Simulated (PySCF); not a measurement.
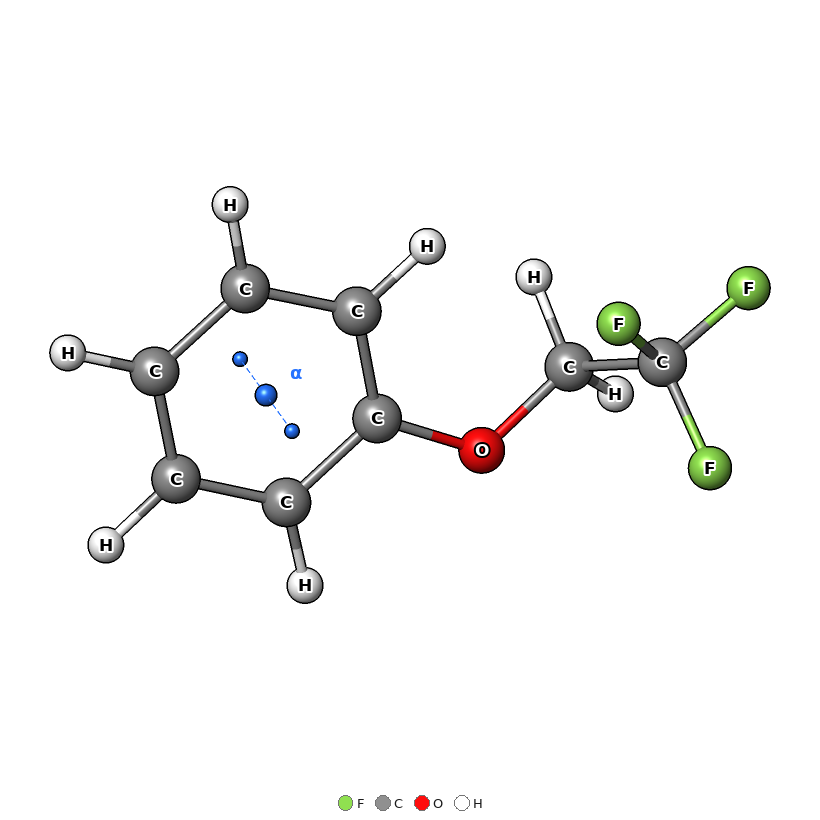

The small points mark where nucleus-independent chemical shifts (NICS) were computed: at the centre of each lettered ring and 1 Å above and below it. Computed geometry: PBE0-D3(BJ)/def2-SVP optimisation. No frequency run is at hand to confirm it as a minimum. Properties computed with GIAO WP04/pcSseg-1 NMR shielding, non-relativistic, IEF-PCM chloroform (PySCF 2.14.0).

Give NICS(0), NICS(1) and the out-of-plane component NICS(1)zz for each ring (means of the two sides).

```csv
ring,members,NICS(0),NICS(1),NICS(1)zz
α,C6,−9.8,−10.8,−26.6
```

Values in ppm.

What do the values say about the ring currents?

Answer. Ring α: diatropic, as in an aromatic ring. NICS is one index among several.

Run time: the WP04/pcSseg-1 NMR shielding run behind this (19 atoms in its input) took 88 s on one thread (processor not recorded).
